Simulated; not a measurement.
# 2H-WTe₂ monolayer: electron bands in an electric field

2H-WTe₂ monolayer, with a = 3.510 Å in the plane. Computed with PBE (a plane-wave cutoff of 420 eV and 18 × 18 × 1 k-points). The field stands at right angles to the layer. Each panel has its zero at its own valence-band top.

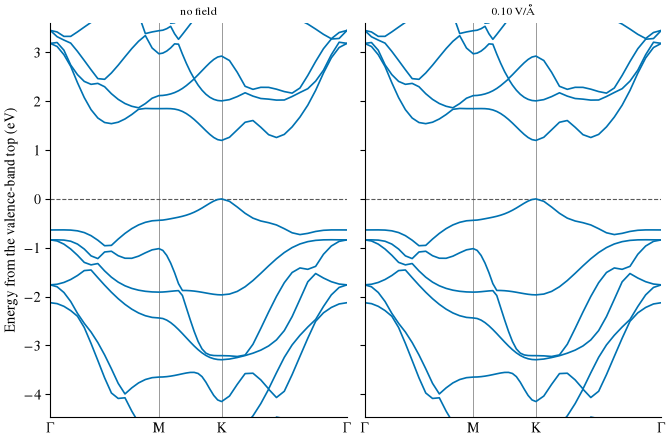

| field | gap on the path (eV) | smallest vertical gap (eV) | valence top | conduction bottom |
| --- | --- | --- | --- | --- |
| no field | 1.20 | 1.20 | K | K |
| 0.10 V/Å | 1.20 | 1.20 | K | K |

The gap on this path changes by less than 0.01 eV. PBE as a rule gives too small a gap, so the measured one is probably larger. Spin–orbit coupling is left out.

Measured cost of the runs behind these results (PBE-D3(BJ), Te2W, 3 atoms, k-mesh 18×18×1, cutoff 420 eV), all on 2 threads of AMD EPYC 9R14 (Zen 4), shared host:

| run | wall time |
| --- | --- |
| SCF, bands and DOS | 12 s |
| SCF and bands | 11 s |
